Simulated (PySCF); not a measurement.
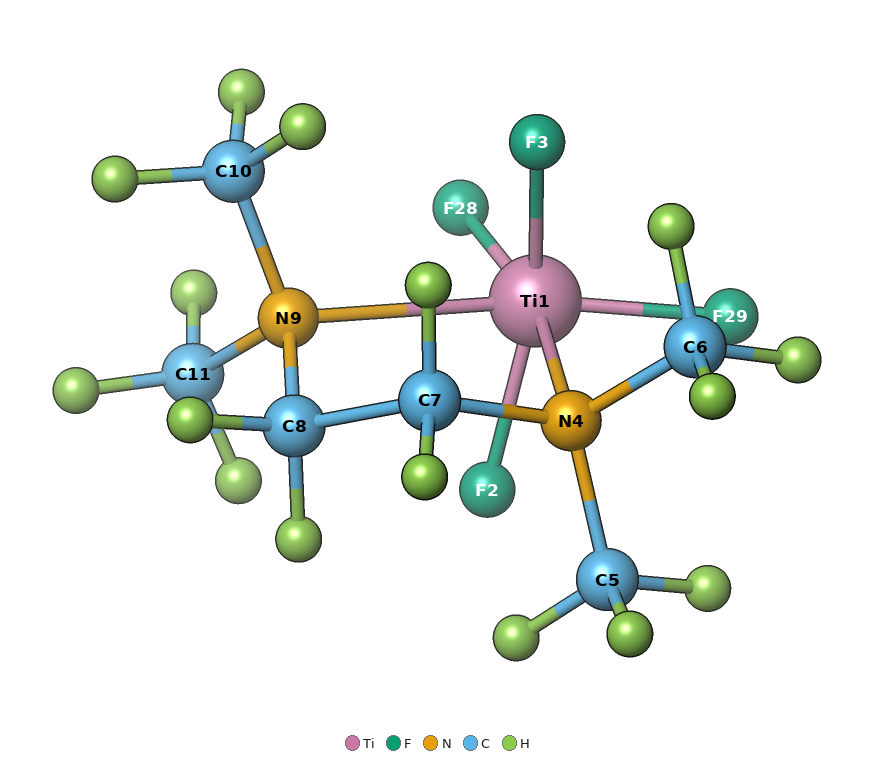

Depth is shown by fading: the farther an atom, the more it takes the colour of the background. Charge 0, singlet. The computed structure is the end point of a PBE0-D3(BJ)/def2-SVP optimisation. No frequency run is at hand to confirm it as a minimum.

Question: What is the conformation of the ring Ti1–N4–C7–C8–N9?

Answer: It is a twist (half-chair). The Cremer–Pople amplitude Q is 0.46 Å.

Question: Give the torsion angles round the ring, beginning with the bond from its second to its third atom.

Answer: 43°, −62°, 43°, −15°, −15°.

The PBE0-D3(BJ)/def2-SVP geometry optimisation behind this (29 atoms in its input) took 6 min of wall time on 2 threads of Intel Xeon Platinum 8488C, with a peak memory of 2.4 GiB. The host was shared with other jobs, which can slow a run.
